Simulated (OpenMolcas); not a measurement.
# MP2/6-31G run of C12H16 (cyclohexylbenzene)

What is the energy change on altering one bond length of C12H16 (cyclohexylbenzene) at MP2/6-31G? 

The results are computed with OpenMolcas 26.06.

5 further runs of the same task are left out: 1 that didn't finish, 4 set aside as unsound or not needed.

## (1) The system as given

C12H16: 28 atoms, total charge 0, spin state singlet. SMILES: `c1ccc(C2CCCCC2)cc1`. The shape is that of a GFN2-xTB optimisation. This is one conformer, not always the lowest.

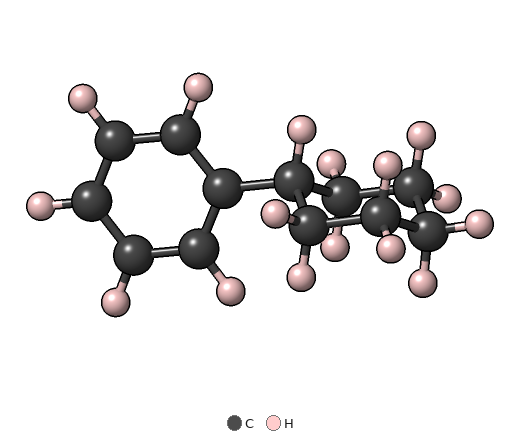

The structure, seen from a chosen angle (carbon dark grey, hydrogen pink).

## (2) A single-point energy at MP2/6-31G

job.input reads:

```
* C12H16 MP2

&gateway
 baslib=$CurrDir
 coord
 28
 bohr
 C     -2.70174144    -4.66065044     5.25321186
 C     -3.97532236    -2.38411627     5.07775079
 C     -3.22546014    -0.59418659     3.32497312
 C     -1.19719819    -1.04057769     1.71929173
 C     -0.40213372     0.92483197    -0.18209401
 C      2.30625956     1.83105013     0.30713719
 C      3.05727451     3.86016245    -1.59808469
 C      2.82158787     2.85477146    -4.28956492
 C      0.12808564     1.95713266    -4.79056911
 C     -0.62746466    -0.07619376    -2.89156443
 C      0.06680182    -3.33538551     1.91633347
 C     -0.67654085    -5.12926472     3.66514272
 H     -3.28262435    -6.06212802     6.61887914
 H     -5.55813807    -2.00014282     6.30939869
 H     -4.23264637     1.17939697     3.20174408
 H     -1.66435739     2.55710180     0.00224877
 H      2.44454971     2.57588568     2.22764695
 H      3.60771394     0.23802990     0.15561895
 H      1.82785649     5.50388403    -1.37235691
 H      4.99637918     4.46908890    -1.24001939
 H      4.12733193     1.27616985    -4.54666216
 H      3.33736972     4.32705709    -5.64051123
 H     -0.02161847     1.21016171    -6.70869782
 H     -1.16613109     3.55856216    -4.63495016
 H     -2.56913936    -0.68557374    -3.23929293
 H      0.59841957    -1.71813899    -3.12793137
 H      1.65152615    -3.73487361     0.69349169
 H      0.32936037    -6.90209239     3.78943000
 basis=6-31G
 group=NoSym

&seward

&scf
 prorbitals=0

&mbpt2
 frozen=0
```

The basis set 6-31G is read from a file made from the Basis Set Exchange's data (not shown).

On the command line:

```console
$ export MOLCAS_MEM=1860
$ pymolcas job.input > job.log
```

Output, cut to the lines that bear on the results:

```text
--- Start Module: gateway ---
[...]
--- Stop Module: gateway /rc=_RC_ALL_IS_WELL_ ---
[...]
      Basis functions          140
[...]
--- Start Module: scf ---
[...]
       Convergence after  12 Iterations
[...]
::    Total SCF energy                               -463.5747360722
[...]
      Total spin, S                                     0.0000000000
[...]
      Total electronic charge=   88.000000
      Total            charge=   -0.000000
[...]
      Dipole Moment (debye):
      Origin of the operator (angstrom)=   -0.1608   -0.2104    0.2729
                   X=  1.3103E-01               Y=  2.2879E-01               Z= -2.5666E-01           Total=  3.6795E-01
      Quadrupole Moment (debye*angstrom):
[...]
--- Stop Module: scf /rc=_RC_ALL_IS_WELL_ ---
[...]
--- Start Module: mbpt2 ---
[...]
WARNING!
Default frozen orbitals as non valence orbitals is overwritten by user input.
Default values:  12
[...]
       Reference weight ( Cref**2 )         =        0.69881
::    Total MBPT2 energy                             -464.6518792176
[...]
      Total MBPT2 calculations                           3.66      4.50
--- Stop Module: mbpt2 /rc=_RC_ALL_IS_WELL_ ---
[...]
```

It took 33 s on 1 thread of Arm Neoverse V1, shared host; peak memory 1.1 GiB.

## (3) The distorted shape, same level

job.input reads:

```
* C12H16 MP2
&GATEWAY
BasLib = $CurrDir
Coord
28
bohr
C     -2.12088120    -3.25922765     3.88759939
C     -3.39446213    -0.98269349     3.71213831
C     -2.64459990     0.80723620     1.95936064
C     -0.61633795     0.36084509     0.35367925
C      0.17872652     2.32625475    -1.54770648
C      2.88711979     3.23247291    -1.05847529
C      3.63813475     5.26158524    -2.96369717
C      3.40244811     4.25619425    -5.65517739
C      0.70894587     3.35855544    -6.15618158
C     -0.04660443     1.32522903    -4.25717690
C      0.64766206    -1.93396272     0.55072099
C     -0.09568061    -3.72784194     2.29953024
H     -3.28262435    -6.06212802     6.61887914
H     -4.97727783    -0.59872004     4.94378621
H     -3.65178613     2.58081976     1.83613160
H     -1.08349715     3.95852459    -1.36336370
H      3.02540995     3.97730846     0.86203448
H      4.18857418     1.63945269    -1.20999353
H      2.40871673     6.90530681    -2.73796938
H      5.57723942     5.87051168    -2.60563186
H      4.70819217     2.67759263    -5.91227463
H      3.91822996     5.72847987    -7.00612370
H      0.55924177     2.61158450    -8.07431029
H     -0.58527086     4.95998495    -6.00056264
H     -1.98827912     0.71584904    -4.60490541
H      1.17927981    -0.31671621    -4.49354385
H      2.23238638    -2.33345083    -0.67212078
H      0.91022060    -5.50066961     2.42381753
Basis = 6-31G
Group = NoSym
&SEWARD
&SCF
PrOrbitals = 0
&MBPT2
Frozen = 0
```

The basis set 6-31G is read from a file made from the Basis Set Exchange's data (not shown).

On the command line:

```console
$ export MOLCAS_MEM=1860
$ pymolcas job.input > job.log
```

Output, cut to the lines that bear on the results:

```text
--- Start Module: gateway ---
[...]
--- Stop Module: gateway /rc=_RC_ALL_IS_WELL_ ---
[...]
      Basis functions          140
[...]
--- Start Module: scf ---
[...]
       Convergence after  14 Iterations
[...]
::    Total SCF energy                               -463.3861792763
[...]
      Total spin, S                                     0.0000000000
[...]
      Total electronic charge=   88.000000
      Total            charge=   -0.000000
[...]
      Dipole Moment (debye):
      Origin of the operator (angstrom)=    0.1447    0.5265   -0.4452
                   X=  7.5624E-01               Y=  1.6776E+00               Z= -1.6913E+00           Total=  2.4994E+00
      Quadrupole Moment (debye*angstrom):
[...]
--- Stop Module: scf /rc=_RC_ALL_IS_WELL_ ---
[...]
--- Start Module: mbpt2 ---
[...]
WARNING!
Default frozen orbitals as non valence orbitals is overwritten by user input.
Default values:  12
[...]
       Reference weight ( Cref**2 )         =        0.67890
::    Total MBPT2 energy                             -464.4970733719
[...]
      Total MBPT2 calculations                           3.71      4.48
--- Stop Module: mbpt2 /rc=_RC_ALL_IS_WELL_ ---
[...]
```

Wall time 36 s (1 thread of Arm Neoverse V1, shared host); peak memory 1.1 GiB.

## (4) What came out

Level: MP2/6-31G.

| quantity | value |
| --- | --- |
| first shape: total energy | -464.65188 Eh |
| first shape: dipole moment (mean-field density) | 0.37 D |
| first shape: HOMO energy (Hartree–Fock orbitals) | -8.69 eV |
| first shape: LUMO energy (Hartree–Fock orbitals) | 4.06 eV |
| first shape: HOMO–LUMO gap (Hartree–Fock orbitals) | 12.75 eV |
| first shape: correlation energy | -1077.1 mEh |
| distorted shape: total energy | -464.49707 Eh |
| distorted shape: dipole moment (mean-field density) | 2.50 D |
| distorted shape: HOMO energy (Hartree–Fock orbitals) | -9.12 eV |
| distorted shape: LUMO energy (Hartree–Fock orbitals) | 1.55 eV |
| distorted shape: HOMO–LUMO gap (Hartree–Fock orbitals) | 10.67 eV |
| distorted shape: correlation energy | -1110.9 mEh |
| energy change with the C1–H13 bond stretched from 1.080 to 2.160 Å | 4.212 eV |

With the C1–H13 bond stretched from 1.080 to 2.160 Å the energy rises by 4.21 eV (406 kJ/mol). The first shape isn't relaxed at this level, so the change isn't measured from a minimum. A restricted reference can't describe the breaking bond well at this length.
